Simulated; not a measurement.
**H$_{4}$O$_{3}$Si: density, localisation and related maps**

```xyz
8

Si   -0.0100   -0.0787    0.2696
H     0.4106    0.0427    1.6545
O     1.4886   -0.5647   -0.2338
H     2.1660   -0.3164    0.4020
O    -0.5828    1.3431   -0.3109
H    -1.2713    1.2539   -0.9806
O    -1.1367   -1.2070   -0.1347
H    -0.8346   -2.1214   -0.1268
```

Not at a stationary point (largest force 1.3 eV/Å).

Method: RKS PBE0-D4/6-31G*.

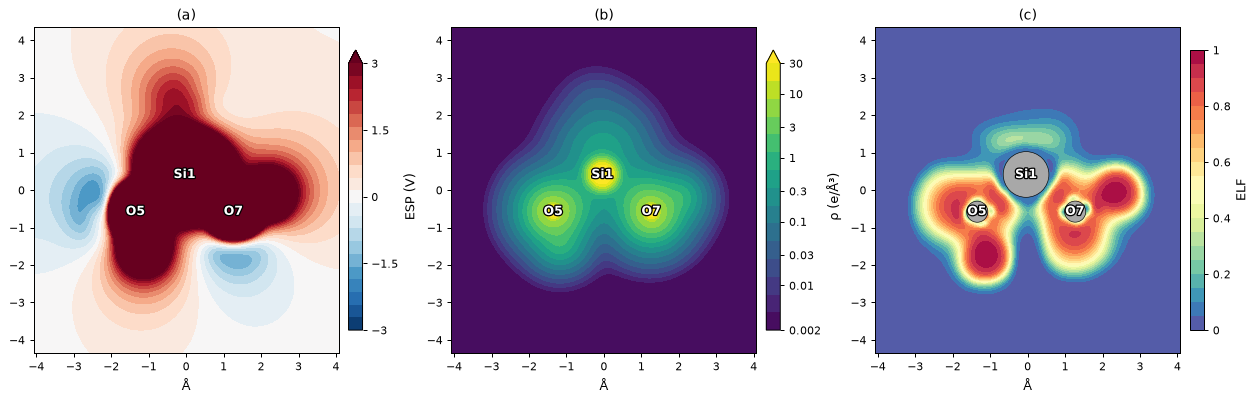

Figure 1. (a) molecular electrostatic potential; (b) total electron density; (c) electron localisation function on the plane of atoms O5, Si1 and O7. Grey discs cover the atomic cores in the ELF map.

Read the bonding off the picture.

The plane passes through Si and O nuclei. Si–O (1.64 Å): ρ is about 1.2 e/Å³ halfway; the ELF peaks at about 0.85 between the atoms (a shared but strongly polarised pair). The ELF also peaks beside O7 and O5, away from the bonds: lone-pair regions. In this plane, outside the dense part of the molecule, the potential is most negative (−1.9 V) near O5.

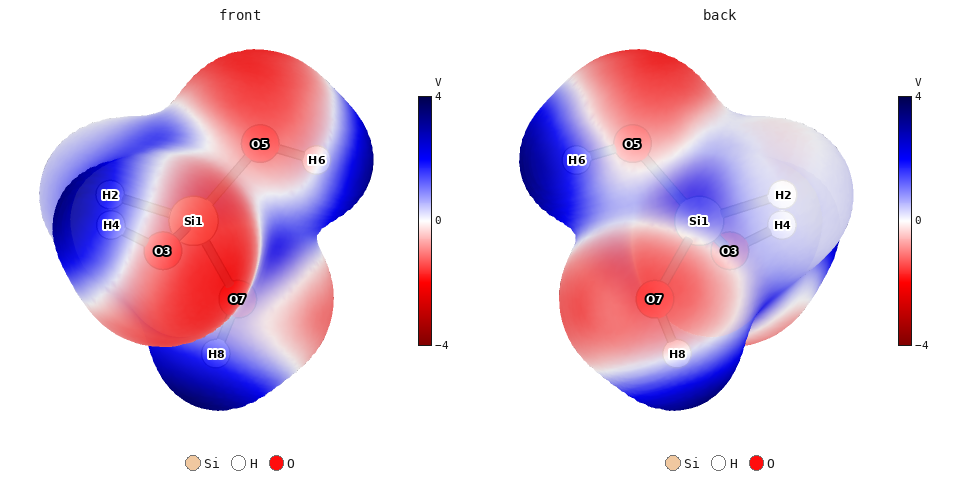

Figure 2. The molecular electrostatic potential painted on the density surface at 0.004 e/bohr³, seen from the front and from behind; the colour scale runs from red (negative) to blue (positive).

Which sites attract a positive test charge, and which a negative one?

A positive charge is drawn to the negative regions and a negative charge to the positive ones. The most negative region (about −1.8 V) lies over O3, the most positive (about +3.5 V) over H8. O3 is a likely acceptor of a hydrogen bond.

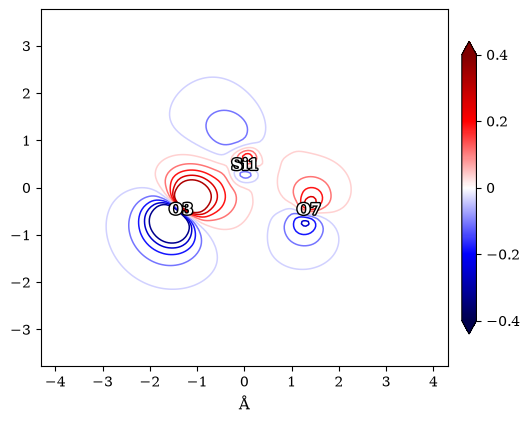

Figure 3. The HOMO on the plane of atoms O3, Si1 and O7 (values in Å⁻³ᐟ²; the overall sign is arbitrary).

Where does this orbital lie, and at what energy?

By Hirshfeld shares it lies mainly on O3 (about 35 %), H2 (about 25 %), Si1 (about 20 %), O7 (about 10 %) and O5 (about 10 %). Its energy is −8.58 eV.

Timing: the PBE0-D4/6-31G* relaxation behind this (8 atoms in its input) took 22 s (wall time) on 2 threads of Arm Neoverse V2, with a peak memory of 0.13 GiB. Command: `dft run input.yaml --threads 2 --pin off --max-ram 3072MiB --backend cpu --events-out ev --progress --plain --runs-dir out`. The host was shared, so the time is rough. The program was a development build.
